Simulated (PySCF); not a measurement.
C4H4O2 (SMILES CC#CC(=O)O)

```xyz
10

C    -2.1505    0.4505   -0.1314
C    -0.7624    0.0800   -0.2106
C     0.4026   -0.2147   -0.2710
C     1.7745   -0.6221   -0.3698
O     2.1482   -1.6886   -0.7839
O     2.6120    0.3362    0.0583
H    -2.3854    1.1550   -0.9287
H    -2.7792   -0.4323   -0.2388
H    -2.3530    0.9240    0.8286
H     3.5288    0.0305   -0.0226
```

Geometry: GFN2-xTB.

Computed with B3LYP/pcSseg-1, SCF density, gas phase, non-relativistic (PySCF).

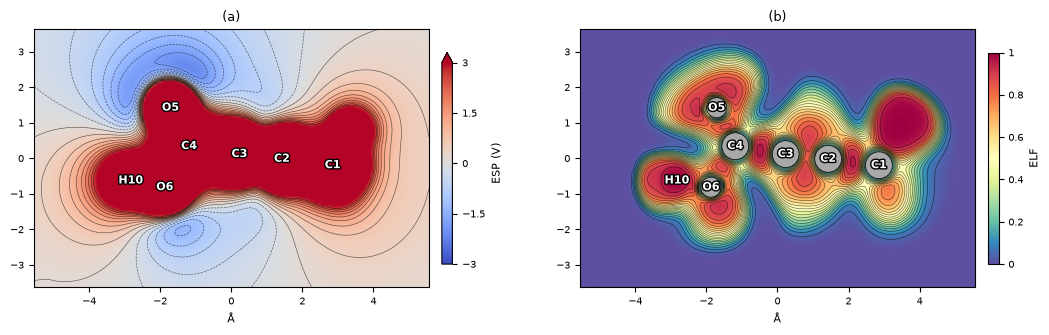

Figure 1. (a) electrostatic potential; (b) electron localisation function on the plane of atoms C3, C4 and O5. Grey discs cover the atomic cores in the ELF map.

Q: Describe what can be read from this map.

A:
- Atoms in the plane: C, O and H.
- C–C (1.20 Å): the ELF peaks at about 0.85 between the atoms: a multiple bond.
- C–O (1.20 Å): the ELF peaks at about 0.85 between the atoms (a multiple bond).
- O–H (0.97 Å): the ELF climbs to about 1 towards the hydrogen, as it does in any bond to H: a covalent bond by its length.
- C–O (1.34 Å): the ELF peaks at about 0.90 between the atoms; a shared but strongly polarised pair.
- The ELF also peaks beside O6 and O5, away from the bonds: lone-pair regions.
- In this plane, outside the dense part of the molecule, the potential is most negative (−2.1 V) near O5.

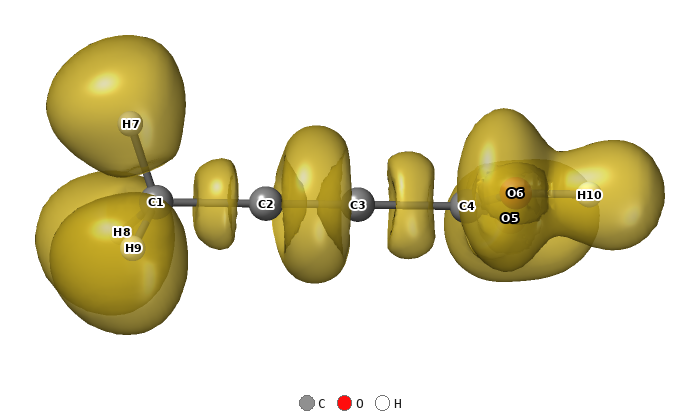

Figure 2. Isosurface of the electron localisation function at 0.75 (yellow), seen from one side. Core shells and regions of very low density are left out.

Q: Identify the bonds, lone pairs and shells in this picture.

A: The ELF exceeds this value in three regions between bonded C–C atoms (shared pairs), three regions around hydrogen nuclei, one region on O in which the atom's valence shell and bonds are merged and one joined region spread over several atoms (H, O), in which their bonds and any lone pairs are merged.

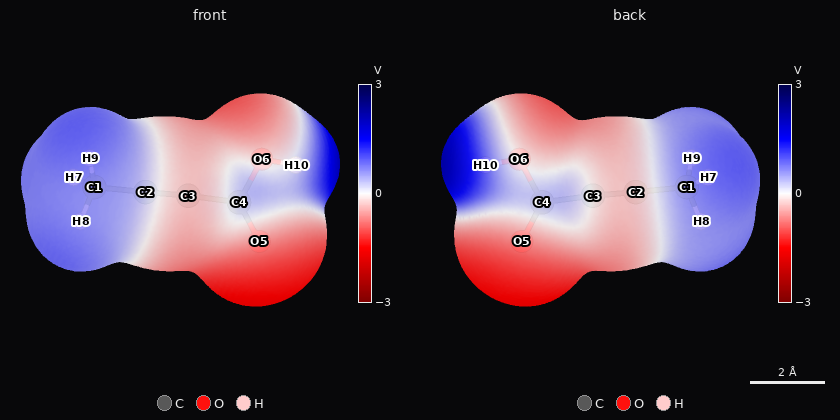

Figure 3. The electrostatic potential painted on the density surface at 0.001 e/bohr³, seen from the front and from behind; the colour scale runs from red (negative) to blue (positive).

Q: Which sites attract a positive test charge, and which a negative one?

A: A positive charge is drawn to the negative regions and a negative charge to the positive ones. The most negative region (about −1.6 V) lies over O5, the most positive (about +2.1 V) over H10. O5 is a likely acceptor of a hydrogen bond.

Q: What dipole moment does the calculation give?

A: Its dipole moment is 2.59 D.

Run time: the B3LYP/pcSseg-1 NMR shielding run behind this (10 atoms in its input) needed 8.3 s of wall time on one thread of Intel Xeon 6975P-C, with a peak memory of 0.54 GiB. The host was shared with other jobs, which can slow a run.
